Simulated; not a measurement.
**C2H2O3S: density, localisation and related maps**

```yaml
atoms:
  - { symbol: C, position_ang: [1.4857, -1.3005, -0.6286] }
  - { symbol: C, position_ang: [0.6783, -0.4502, -0.3777] }
  - { symbol: S, position_ang: [-0.4214, 0.8086, -0.0440] }
  - { symbol: O, position_ang: [-0.8967, 1.3147, -1.2764] }
  - { symbol: O, position_ang: [0.1575, 1.6378, 0.9565] }
  - { symbol: O, position_ang: [-1.6214, 0.0119, 0.6054] }
  - { symbol: H, position_ang: [2.2018, -2.0570, -0.8548] }
  - { symbol: H, position_ang: [-1.4916, -0.0222, 1.5636] }
```

Geometry: PBE0-D4/def2-TZVP.

Level of theory: RKS PBE0-D4/def2-TZVPP.

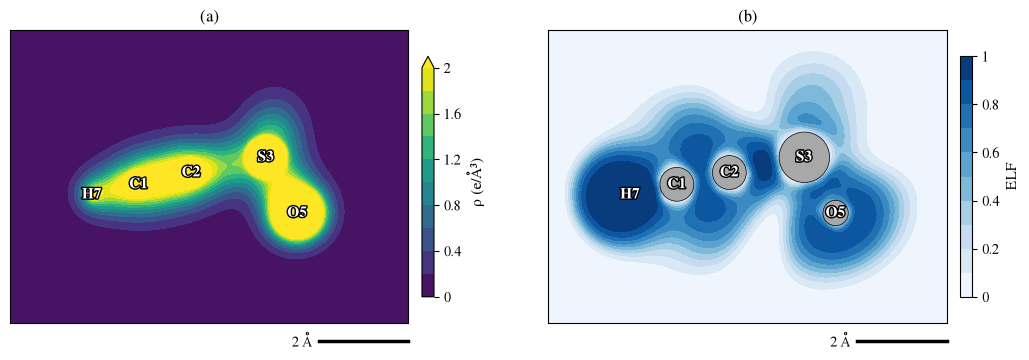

Figure 1. (a) total electron density; (b) ELF on the plane of atoms C2, S3 and O5. Grey discs cover the atomic cores in the ELF map.

What does the map show?

The plane passes through C, S, O and H nuclei. C–C (1.20 Å): ρ is about 2.8 e/Å³ halfway; the ELF peaks at about 0.85 between the atoms: a short, multiple covalent bond. S–O (1.42 Å): the density is about 2.5 e/Å³ at the midpoint; the ELF peaks at about 0.80 between the atoms (a short, strongly polar bond). C–S (1.70 Å): ρ is about 1.6 e/Å³ halfway; the ELF peaks at about 0.95 between the atoms: a covalent bond. C–H (1.07 Å): ρ at the midpoint is about 2.1 e/Å³; the ELF climbs to about 1 towards the hydrogen, as it does in any bond to H (a covalent bond by its length). The ELF also peaks beside O5, away from the bonds: lone-pair regions.

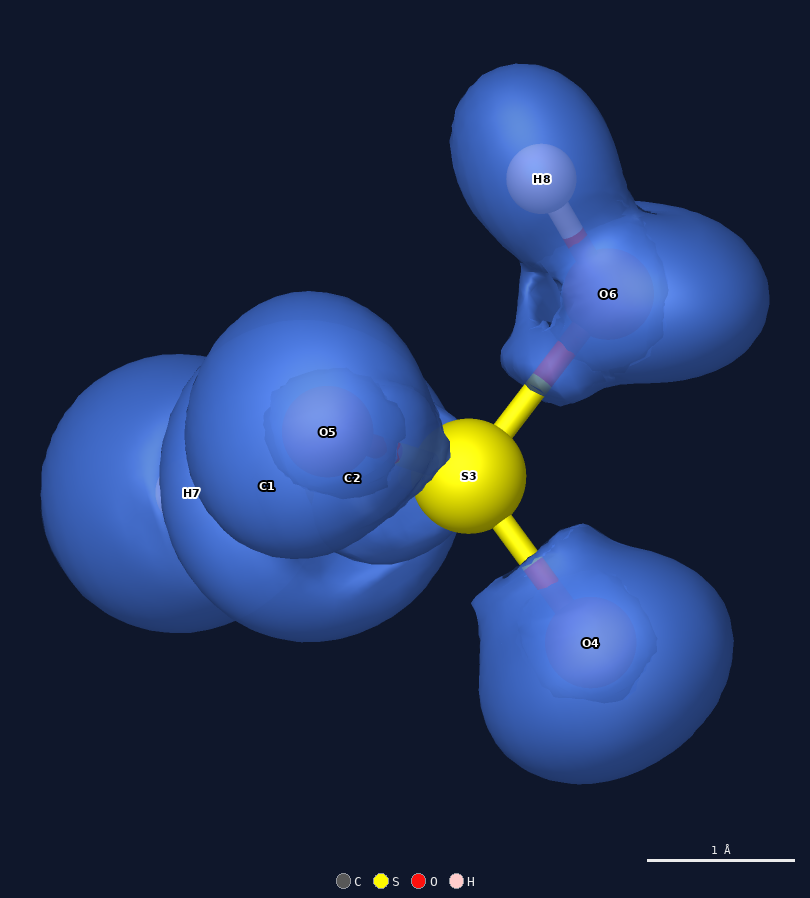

Figure 2. Isosurface of the ELF at 0.75 (blue), seen at an oblique angle. Only the valence region is drawn (cores and ρ < 0.01 e/Å³ removed).

What do the ELF domains correspond to?

The ELF exceeds this value in one region between bonded C–C atoms (shared pairs), one region between bonded C–S atoms (shared pairs), one region around a hydrogen nucleus, two regions on O in which the atom's valence shell and bonds are merged and one joined region spread over several atoms (H, O), in which their bonds and any lone pairs are merged. Along the contacts the grid gives the following. S–O (1.41 Å): the ELF peaks at about 0.80 between the atoms: a short, strongly polar bond.

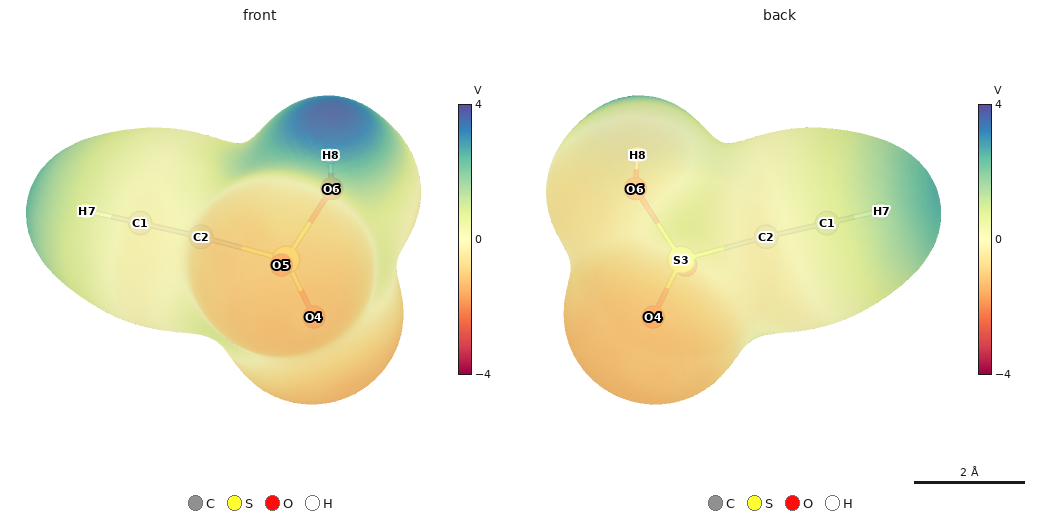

Figure 3. The molecular electrostatic potential painted on the density surface at 0.002 e/bohr³, seen from the front and from behind; red is negative and blue positive.

Describe the electrostatic potential map.

The most negative region (about −1.3 V) lies over O4, the most positive (about +3.6 V) over H8. O4 is a likely acceptor of a hydrogen bond.

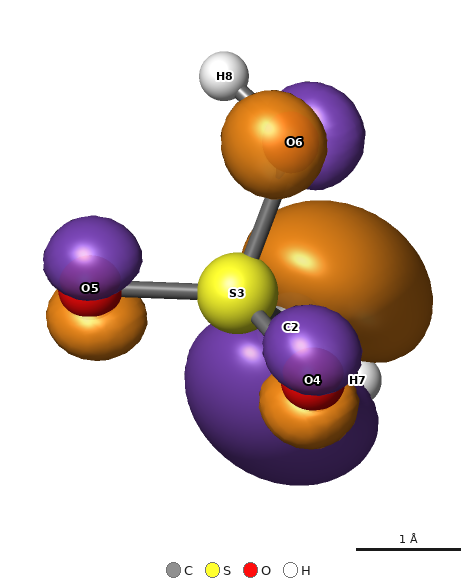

Figure 4. The HOMO−1 at ±0.15 Å⁻³ᐟ² (orange and purple are the two phases), seen at an oblique angle.

What is the character of this orbital?

It lies mainly on C1 (about 35 %), C2 (about 35 %), O6 (about 10 %), O4 (about 5 %) and O5 (about 5 %); π-bonding across C1–C2. Its energy is −9.31 eV.

Run time: the PBE0-D4/def2-TZVPP single point behind this (8 atoms in its input) needed 2.3 s (wall time) on 4 threads of Arm Neoverse V1. Command: `dft run in.yaml --threads 4 --pin off --events-out ev --progress --plain --max-ram 10444MiB`. The host was shared with other jobs. The program was a development build.
